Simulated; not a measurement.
# C4H2F2Sn (SMILES C#[C][Sn]([F])([F])[C]#C): what the fields show

```json
{"atom": "C", "x (Å)": "1.1665", "y (Å)": "-2.6778", "z (Å)": "-0.0740"}
{"atom": "C", "x (Å)": "0.8010", "y (Å)": "-1.5478", "z (Å)": "-0.3304"}
{"atom": "C", "x (Å)": "-0.8665", "y (Å)": "1.3535", "z (Å)": "0.7048"}
{"atom": "C", "x (Å)": "-1.4856", "y (Å)": "1.9367", "z (Å)": "1.5726"}
{"atom": "F", "x (Å)": "-0.8741", "y (Å)": "0.3302", "z (Å)": "-2.3657"}
{"atom": "F", "x (Å)": "1.7091", "y (Å)": "1.4183", "z (Å)": "-1.2539"}
{"atom": "Sn", "x (Å)": "0.1812", "y (Å)": "0.3644", "z (Å)": "-0.7616"}
{"atom": "H", "x (Å)": "1.4914", "y (Å)": "-3.6794", "z (Å)": "0.1510"}
{"atom": "H", "x (Å)": "-2.0344", "y (Å)": "2.4555", "z (Å)": "2.3402"}
```

Geometry: PBE0-D4/def2-SVP; core potentials replace the inner electrons of Sn.

Method: isolated molecule in a Gaussian basis; Kohn-Sham density functional theory, functional PBE0.

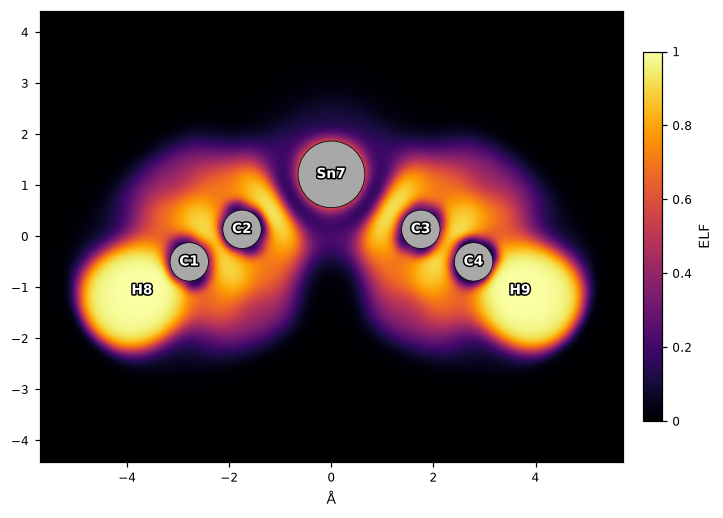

Figure 1. ELF on the plane of atoms C2, Sn7 and C3. Grey discs cover the atomic cores.

Read the bonding off the picture.

- Atoms in the plane: C, Sn and H.
- C–C (1.22 Å): the ELF peaks at about 0.85 between the atoms (a short, multiple covalent bond).
- C–Sn (2.06 Å): the ELF peaks at about 0.90 in the valence shell of C, 0.7 Å from its nucleus, and drops to about 0.15 between the two atoms.
- C–H (1.08 Å): the ELF climbs to about 1 towards the hydrogen, as it does in any bond to H; an ordinary covalent bond to hydrogen.

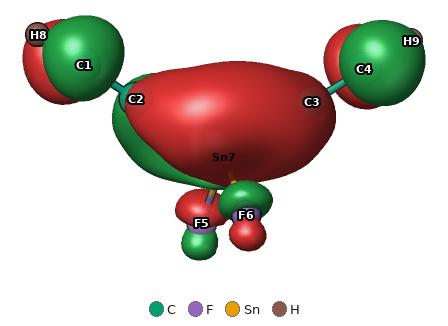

Figure 2. One frontier orbital at ±0.1 Å⁻³ᐟ² (green and red are the two phases), seen at a tilt.

Which orbital is it: HOMO or LUMO?

The LUMO, at −1.64 eV. It lies mainly on Sn7 (about 35 %), C1 (about 15 %), C4 (about 15 %), C2 (about 10 %) and C3 (about 10 %).

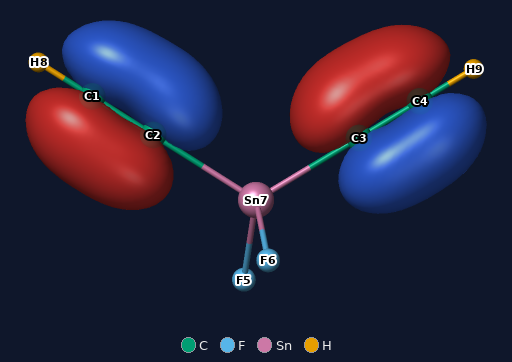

Figure 3. One frontier orbital at ±0.1 Å⁻³ᐟ² (red and blue are the two phases), seen across its widest extent.

Which orbital is it: HOMO or LUMO?

The HOMO, at −9.15 eV. Its weight (Hirshfeld) is mainly on C1 (about 25 %), C4 (about 25 %), C2 (about 25 %) and C3 (about 25 %).

Cost: the run behind this (9 atoms in its input) needed 7.5 s of wall time on 2 threads of Arm Neoverse V2. Command: `dft run input.yaml --threads 2 --pin off --max-ram 5220MiB --events-out events.jsonl --progress --plain --runs-dir runs`. The host was shared, and the program was a development build.
